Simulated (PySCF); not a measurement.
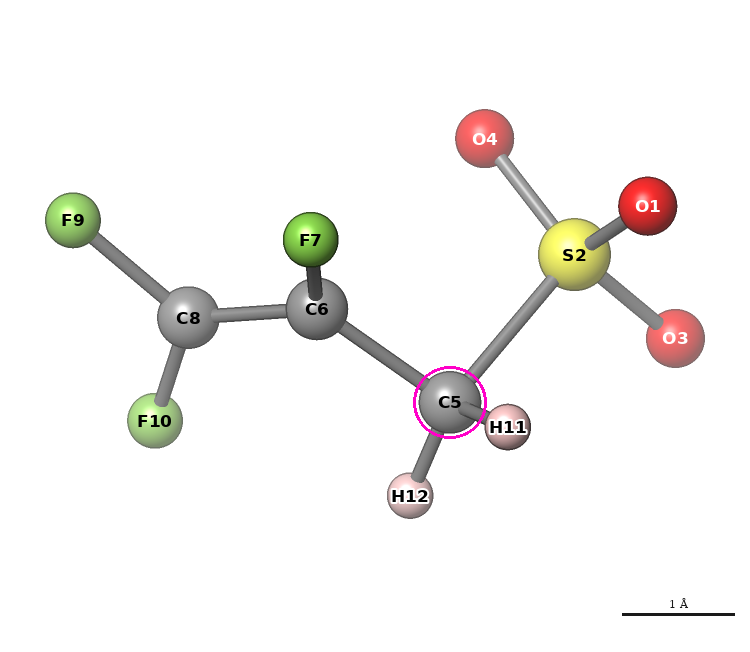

Orthographic view. Distant atoms are faded towards the background colour. The species has charge −1 and is a spin singlet. Geometry: a frame of a GFN2-xTB molecular-dynamics simulation, not a minimum.

Which atoms are bonded to the circled atom?

The circled atom is C5; it is bonded to S2, C6, H11, H12.

Which atom is nearest the viewer?

F7, 1.7 Å in front of the mean position.

Of C8 and F10, which is nearer the viewer?

C8; the bond to F10 points away from the viewer, so it looks shorter than its 1.34 Å.

What is the shortest path along bonds from the circled atom to F10?

C5–C6–C8–F10, 3 bonds; through space the two are 2.94 Å apart.

The PBE0/pcSseg-1 NMR shielding run behind this (12 atoms in its input) needed 39 s of wall time on one thread of Arm Neoverse N1, with a peak memory of 0.95 GiB. The host was shared with other jobs.
